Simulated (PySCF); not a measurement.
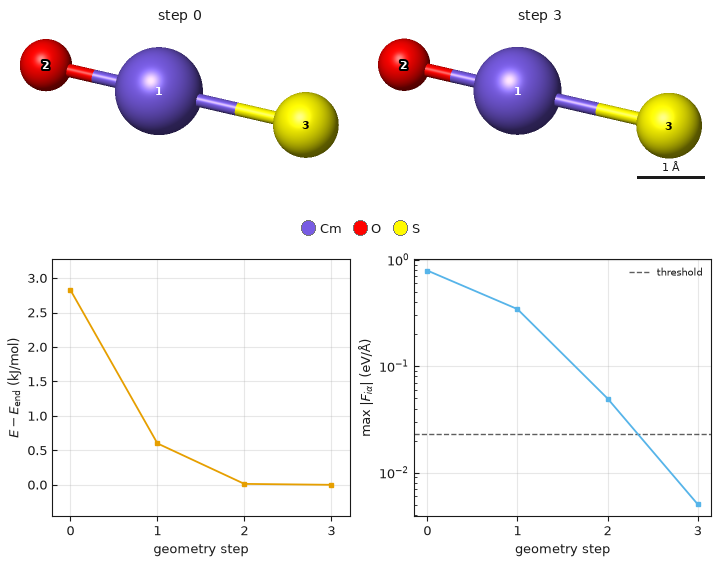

First and last geometry of a relaxation of CmSO (charge −1, multiplicity 8), with the history of the run. The picture is a ball-and-stick view, seen at a tilt.

All numbers below come from PySCF, UKS PBE0, Cm Stuttgart RSC 1997 with ECP60, O def2-SVP, S def2-SVP; non-relativistic Hamiltonian with scalar-relativistic core potentials; density fitting. Settings: symmetry kept (C∞v).

### Read the history and describe the run.

It converged. Over 3 geometry steps the energy falls by 2.83 kJ/mol. The largest force component goes from 0.79 to 0.005 eV/Å. S3 moves most after the best rigid fit: 0.053 Å. By element the largest moves are S 0.053 Å, O 0.030 Å, Cm 0.024 Å. Among the contacts that change: Cm1–S3 2.417 → 2.494 Å, Cm1–O2 1.859 → 1.865 Å.

Limits of the set-up: the basis has no diffuse functions, which an anion needs.

Run time: a run of the PySCF calculation behind this (3 atoms in its input) took 24 s (wall time) on 4 threads of Intel Xeon Platinum 8259CL (Skylake/Cascade Lake). The host was shared with other jobs.
